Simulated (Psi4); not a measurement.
**[OF2]+ (SMILES F[O+]F): UB2PLYP/cc-pVTZ (density fitting for correlation)**

What is the vertical doublet–quartet gap of [OF2]+ at UB2PLYP/cc-pVTZ (density fitting for correlation)? 

The results are computed with Psi4 1.11.

2 further runs of the same task are left out: 2 set aside as unsound or not needed. Runs told in other sessions of the task aren't counted.

## Step 1: Starting point

The species is [OF2]+ (3 atoms), meant as a doublet with charge +1. SMILES: `F[O+]F`. Geometry: relaxed at PBE0-D4/def2-TZVP.

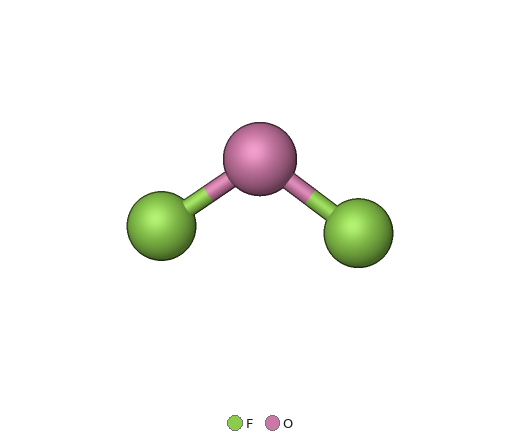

The structure, seen from a chosen angle (fluorine green, oxygen pink).

## Step 2: A single-point energy at UB2PLYP/cc-pVTZ (density fitting for correlation)

The input, f2o.xyz:

```xyz
3
F2O
F      0.920200    -0.309010     0.473410
O      0.000640     0.505210     0.055670
F     -0.920840    -0.196190    -0.529090
```

The input, job.py:

```python
import psi4

psi4.set_memory('2200 MB')
psi4.set_num_threads(1)
psi4.set_output_file('output.dat', False)

with open('f2o.xyz') as f:
    atoms = ''.join(f.readlines()[2:])
molecule = psi4.geometry('1 2\n' + atoms + 'symmetry c1\nno_reorient\nno_com')

psi4.set_options({
    'basis': 'cc-pVTZ',
    'reference': 'uks',
    'puream': True,
    'e_convergence': 1e-09,
    'd_convergence': 1e-08,
    'scf_type': 'pk',
    'dft_radial_points': 99,
    'dft_spherical_points': 590,
    'num_frozen_docc': 3,
    'maxiter': 100,
})

energy_value, wavefunction = psi4.energy("b2plyp", return_wfn=True)
print(f'total energy {energy_value:.8f} hartree = {energy_value * 27.211386:.5f} eV')
```

On the command line:

```sh
python job.py
```

output.dat:

```text
[...]
  Running in c1 symmetry.
[...]
  Nuclear repulsion =   79.155290775448890
[...]
  Multiplicity = 2
[...]
  Nalpha       = 13
  Nbeta        = 12
[...]
    Number of basis functions: 90
[...]
   @UKS iter   1:  -273.74307849538309    3.93169e-01   7.26183e-03 DIIS/ADIIS
[...]
   @UKS iter  15:  -273.89740288912986   -1.02318e-11   9.56271e-09 DIIS
[...]
   @S^2 Observed:                7.580008024E-01
[...]
    Orbital Energies [Eh]
    ---------------------
    Alpha Occupied:
       1A    -25.881105     2A    -25.881089     3A    -20.486092
       4A     -2.029179     5A     -1.845921     6A     -1.503951
       7A     -1.168190     8A     -1.149593     9A     -1.119412
      10A     -0.992235    11A     -0.941747    12A     -0.933982
      13A     -0.887541
    Alpha Virtual:
      14A     -0.341220    15A     -0.288673    16A      0.247632
      17A      0.252157    18A      0.252199    19A      0.403014
      20A      0.444311    21A      0.470519    22A      0.507991
      23A      0.515716    24A      0.539580    25A      0.638760
[...]
  @UKS Final Energy:  -273.89740288912986
   => Energetics <=
    Nuclear Repulsion Energy =             79.1552907754488899
    One-Electron Energy =                -527.8374540585944033
    Two-Electron Energy =                 188.6138777028596110
    DFT Exchange-Correlation Energy =     -13.8291173088439230
    Empirical Dispersion Energy =           0.0000000000000000
    VV10 Nonlocal Energy =                  0.0000000000000000
    Total Energy =                       -273.8974028891298644
  UHF NO Occupations:
  HONO-2 :   11  A 1.9988227
  HONO-1 :   12  A 1.9985845
[...]
 Multipole Moments:
 ------------------------------------------------------------------------------------
     Multipole            Electronic (a.u.)      Nuclear  (a.u.)        Total (a.u.)
 ------------------------------------------------------------------------------------
 L = 1.  Multiply by 2.5417464519 to convert [e a0] to [Debye]
 Dipole X            :          0.0014813           -0.0012094            0.0002719
 Dipole Y            :          1.1756955           -0.9545385            0.2211570
 Dipole Z            :          0.1297309           -0.1053711            0.0243598
 Magnitude           :                                                    0.2224947
[...]
```

The script printed:

```text
total energy -274.14176478 hartree = -7459.77738 eV
```

It took 27 s on 1 thread of AMD EPYC 7R43 (Zen 3), shared host; peak memory 0.73 GiB.

## Step 3: The quartet

The input, f2o.dat:

```
memory 2200 mb

molecule {
  1 4
  F      0.920200    -0.309010     0.473410
  O      0.000640     0.505210     0.055670
  F     -0.920840    -0.196190    -0.529090
  symmetry c1
  no_reorient
  no_com
}

set reference uks
set puream true
set e_convergence 1e-09
set d_convergence 1e-08
set scf_type pk
set dft_radial_points 99
set dft_spherical_points 590
set num_frozen_docc 3
set maxiter 100

e, wfn = energy('b2plyp/cc-pVTZ', return_wfn=True)
print_variables()
```

On the command line:

```sh
psi4 -n 1 f2o.dat f2o.out
```

f2o.out:

```text
[...]
  Running in c1 symmetry.
[...]
  Nuclear repulsion =   79.155290775448890
[...]
  Multiplicity = 4
[...]
  Nalpha       = 14
  Nbeta        = 11
[...]
    Number of basis functions: 90
[...]
   @UKS iter   1:  -273.52003316436372    6.16214e-01   5.42131e-03 ADIIS/DIIS
[...]
   @UKS iter  17:  -273.62833919747669   -1.92131e-11   8.82227e-09 DIIS
[...]
   @S^2 Observed:                3.802308503E+00
[...]
    Orbital Energies [Eh]
    ---------------------
    Alpha Occupied:
       1A    -25.867788     2A    -25.867752     3A    -20.425905
       4A     -2.037941     5A     -1.871030     6A     -1.539899
       7A     -1.188070     8A     -1.174747     9A     -1.156220
      10A     -0.995972    11A     -0.990329    12A     -0.976194
      13A     -0.886079    14A     -0.649109
    Alpha Virtual:
      15A     -0.320097    16A      0.225177    17A      0.243613
      18A      0.257068    19A      0.391546    20A      0.437960
      21A      0.459900    22A      0.511723    23A      0.516341
      24A      0.539807    25A      0.631419    26A      1.000135
[...]
  @UKS Final Energy:  -273.62833919747669
   => Energetics <=
    Nuclear Repulsion Energy =             79.1552907754488899
    One-Electron Energy =                -528.0834827431751819
    Two-Electron Energy =                 189.1800196379865326
    DFT Exchange-Correlation Energy =     -13.8801668677368681
    Empirical Dispersion Energy =           0.0000000000000000
    VV10 Nonlocal Energy =                  0.0000000000000000
    Total Energy =                       -273.6283391974766346
  UHF NO Occupations:
  HONO-2 :   12  A 1.0000000
  HONO-1 :   13  A 1.0000000
[...]
 Multipole Moments:
 ------------------------------------------------------------------------------------
     Multipole            Electronic (a.u.)      Nuclear  (a.u.)        Total (a.u.)
 ------------------------------------------------------------------------------------
 L = 1.  Multiply by 2.5417464519 to convert [e a0] to [Debye]
 Dipole X            :          0.0014723           -0.0012094            0.0002629
 Dipole Y            :          1.2328349           -0.9545385            0.2782965
 Dipole Z            :          0.1359827           -0.1053711            0.0306116
 Magnitude           :                                                    0.2799751
[...]
```

It took 26 s on 1 thread of AMD EPYC 7R43 (Zen 3), shared host; peak memory 0.72 GiB.

## Step 4: Summary of results

Level: UB2PLYP/cc-pVTZ (density fitting for correlation), 3 core orbitals frozen.

| quantity | value |
| --- | --- |
| doublet: total energy | -274.14176 Eh |
| doublet: HOMO energy (SCF part's orbitals) (highest over α and β) | -24.15 eV |
| doublet: LUMO energy (SCF part's orbitals) (lowest over α and β) | -14.03 eV |
| doublet: ⟨S²⟩ | 0.758 |
| quartet: total energy | -273.86816 Eh |
| quartet: HOMO energy (SCF part's orbitals) (highest over α and β) | -17.66 eV |
| quartet: LUMO energy (SCF part's orbitals) (lowest over α and β) | -16.56 eV |
| quartet: ⟨S²⟩ | 3.802 |
| vertical energy of the quartet above the doublet | 7.445 eV |

In words: At this shape the quartet lies 7.45 eV (172 kcal/mol) above the doublet.
